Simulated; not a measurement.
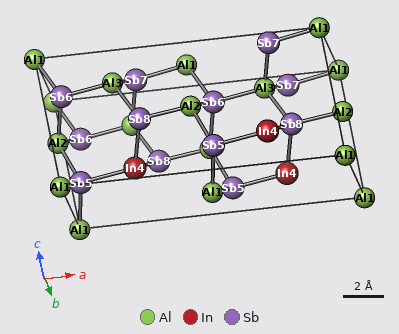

This is the input geometry for a relaxation of solid Al₃InSb₄ (a generated structure, set up in Cm). A ball-and-stick model of the conventional cell (2 times the calculation's cell), seen from a free direction. Lengths and directions refer to the drawn axes.

These are results of DFT, r2SCAN, plane waves, PAW, not measurements.

Input
```yaml
crystal:
  lattice:
    - [7.4119922133, -2.2357741054, 0.0003861115]
    - [7.4119922133, 2.2357741054, 0.0003861115]
    - [-1.3472378248, 0.0, 7.6205199165]
  atoms:
    - { symbol: Al, position: [-0.0015310986, -0.0015310986, -0.0041462309] }
    - { symbol: Al, position: [0.502158558, 0.502158558, 0.5046097199] }
    - { symbol: Al, position: [0.2500205372, 0.2500205372, 0.7503431842] }
    - { symbol: In, position: [0.7492117246, 0.7492117246, 0.2490222133] }
    - { symbol: Sb, position: [0.5535372029, 0.5535372029, 0.1844891681] }
    - { symbol: Sb, position: [0.0647087393, 0.0647087393, 0.6884112592] }
    - { symbol: Sb, position: [0.8138001664, 0.8138001664, 0.9245857575] }
    - { symbol: Sb, position: [0.3180941703, 0.3180941703, 0.4526849285] }
kpoints:
  mp_grid: { grid: [6, 6, 4] }
hamiltonian:
  xc: r2scan
scf:
  occupations: { method: fermi_dirac, width: 0.02 }
relax:
  f_tol: 0.005
  cell: {}
```

Launched with:
```bash
dft run input.yaml --threads 2 --pin off --max-ram 20275MiB --backend cpu --events-out ev --progress --plain --runs-dir out
```

Question: What does the optimiser find from here?

Answer: Over 3 accepted moves (5 points after the start) the energy falls by 26.3 meV per cell of the calculation. The largest force component goes from 0.049 to 0.00048 eV/Å. The pressure goes from −1.27 to 0.00 GPa. The line search rejected the trial step at point 1 of the run. At 1 point the geometry stayed and the basis and grid were re-selected for the new cell (energy shift of 0.3 meV per cell of the calculation at most each time). The largest moves relative to the cell, 0.006 Å, are those of Sb5 and Sb8. Sb5 goes along [3 0 1]. Largest moves by element: Sb 0.006 Å, Al 0.002 Å, In 0.001 Å. The drawn cell changes as follows: a 14.824 → 14.696 Å (−0.9 %), b 4.472 → 4.433 Å (−0.9 %), c 7.739 → 7.675 Å (−0.8 %); the volume changes by −2.5 %. Some distances before and after: In4–Sb5 2.856 → 2.827 Å, In4–Sb7 2.839 → 2.810 Å, In4–Sb8 2.822 → 2.795 Å, Al1–Sb6 2.727 → 2.705 Å. The space group stays Cm (No. 8). The run took 3.3 min on 2 threads of AMD EPYC 7R13 Processor (Zen 3), with other jobs on the host, peak memory 1.8 GiB.

The structure at the end:

```
CELL_PARAMETERS angstrom
7.34779 -2.21674 0.00035
7.34779 2.21674 0.00035
-1.33560 0.00000 7.55778
ATOMIC_POSITIONS crystal
Al 0.99857 0.99857 0.99601
Al 0.50204 0.50204 0.50436
Al 0.24999 0.24999 0.75040
In 0.74928 0.74928 0.24902
Sb 0.55392 0.55392 0.18461
Sb 0.06461 0.06461 0.68834
Sb 0.81376 0.81376 0.92514
Sb 0.31783 0.31783 0.45213
```

The end point in the same view:

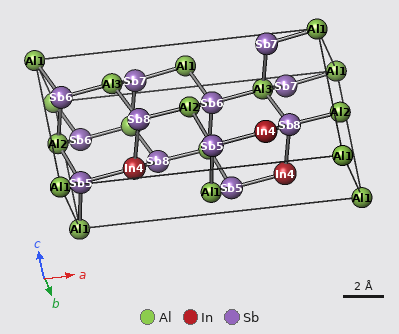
